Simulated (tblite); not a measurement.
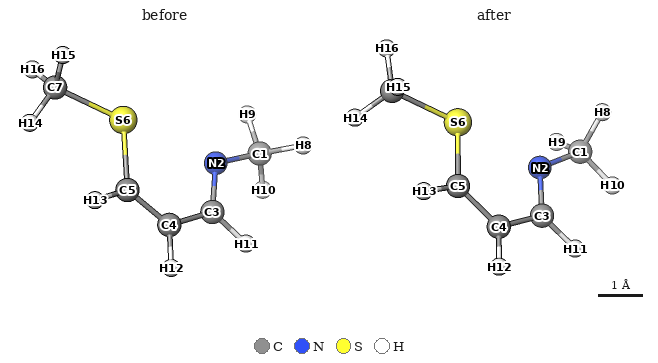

The structure of C₅H₉NS before (left) and after (right) a relaxation, at one scale.

Style: ball-and-stick. Shown at a tilt.

These are results of GFN2-xTB geometry optimisation, gas phase (tblite), not measurements. 

> What changed between the two?

H8 moves most after the best rigid fit: 1.04 Å. By element the largest moves are H 1.04 Å, S 0.29 Å, C 0.20 Å, N 0.17 Å. Some distances before and after: N2–S6 2.663 → 2.351 Å, C5–S6 1.791 → 1.718 Å, C7–H14 1.125 → 1.085 Å, C4–C5 1.310 → 1.348 Å. Among the angles between lasting bonds that change: C5–S6–C7 107.5° → 97.2°, N2–C3–H11 115.1° → 123.2°, C3–C4–C5 124.9° → 118.1°. Among other motions, groups turn about S6–C7 by about 50°, C1–N2 by about 45°. Over 103 geometry steps the energy falls by 55.4 kJ/mol.
